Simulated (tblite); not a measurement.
Frequency calculation, with input and output: C6H7FOS

C6H7FOS, SMILES CC(=O)CSC1=C(F)C1, computed with GFN2-xTB harmonic vibrations, gas phase (tblite 0.8.0).

It belongs to a series of runs on one base structure; here: H on C replaced by COCH3.

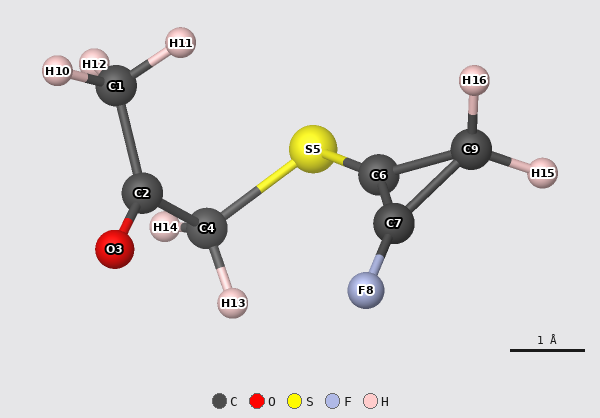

Fig. 1: The input geometry (ball-and-stick view, seen at a tilt; atoms are numbered from 1 in the order of the input). Bond lengths as drawn: C–C 1.30 to 1.52 Å, C–F 1.32 Å, C–H 1.08 to 1.09 Å, C–O 1.20 Å and C–S 1.71 to 1.83 Å.

### Results in brief

| quantity | value |
| --- | --- |
| outcome | converged |
| total energy | −771.2355 eV |
| zero-point energy | 70.9240 kcal/mol |
| hardware | 1 CPU thread, shared host |
| peak memory | 0.18 GiB |

### Input
```
{"job": {"kind": "ir", "xc": "GFN2-xTB", "basis": "xTB"}, "charge": 0, "multiplicity": 1}
C     -1.826834     1.052401    -1.045632
C     -1.527932     0.629004     0.363721
O     -1.511632     1.378735     1.301802
C     -1.253520    -0.854857     0.549482
S     -0.062461    -1.522594    -0.662052
C      1.354262    -0.734332    -0.103740
C      2.004205     0.008467     0.742660
F      2.025071     0.755128     1.830129
C      2.836411    -0.515254    -0.376604
H     -2.228642     2.061570    -1.052594
H     -0.904680     1.037342    -1.624481
H     -2.526002     0.363694    -1.513017
H     -0.882301    -1.050112     1.555973
H     -2.173824    -1.416632     0.383250
H      3.534279    -1.326498    -0.198180
H      3.136002     0.142882    -1.185927
```

The first line tells a small driver script what to run in tblite; the rest is the geometry in Å.

Run as:
```bash
OMP_NUM_THREADS=1 python <driver script> task.json out
```

### The program's output
```
mode    cm-1     km/mol
  1     -24.5      4.74
  2      27.1      0.53
  3      42.8      0.70
  4      66.9      0.33
  5     107.0      5.62
  6     184.8      3.56
  7     235.8      4.20
  8     280.1      2.73
  9     285.8      2.58
 10     383.0      0.75
 11     395.1      5.57
 12     478.5     16.86
 13     523.1      3.47
 14     590.2      8.84
 15     721.1      5.16
 16     735.4      8.75
 17     833.7      4.16
 18     849.0     11.10
 19     965.1      0.50
 20     979.3      9.81
 21     997.1      6.21
 22    1046.0      3.89
 23    1048.4      5.40
 24    1093.5      8.02
 25    1142.8    229.39
 26    1175.5    166.00
 27    1202.6     12.08
 28    1209.2     34.06
 29    1368.0     46.41
 30    1399.7      5.13
 31    1442.1     15.32
 32    1451.3     15.80
 33    1485.9      3.22
 34    1783.4    290.27
 35    1952.5     66.80
 36    2986.8      0.49
 37    2994.3      2.51
 38    3002.6     33.08
 39    3017.4     40.32
 40    3022.0      5.02
 41    3042.5      5.68
 42    3064.3      9.34
```

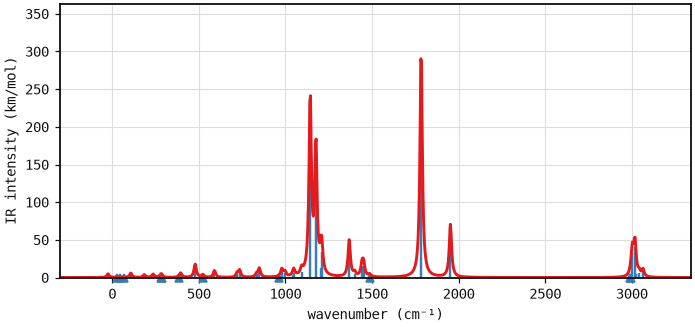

Fig. 2: Harmonic infrared spectrum, unscaled: sticks (degenerate modes added up, dark ones marked on the axis) with a Lorentzian envelope of 16 cm⁻¹ full width, scaled to the tallest stick; imaginary modes are drawn at negative wavenumbers. 42 modes from 24i to 3064 cm⁻¹, 1 imaginary beyond 8i (24i cm⁻¹): not a clean minimum; so soft a mode can be a shallow saddle, an incomplete relaxation or noise of the force constants. The strongest line is at 1783 cm⁻¹ (290 km/mol).

The GFN2-xTB harmonic vibrations run behind this (16 atoms in its input) needed 0.46 s of wall time on one thread of Arm Neoverse V2. The machine was shared, so the time is rough.
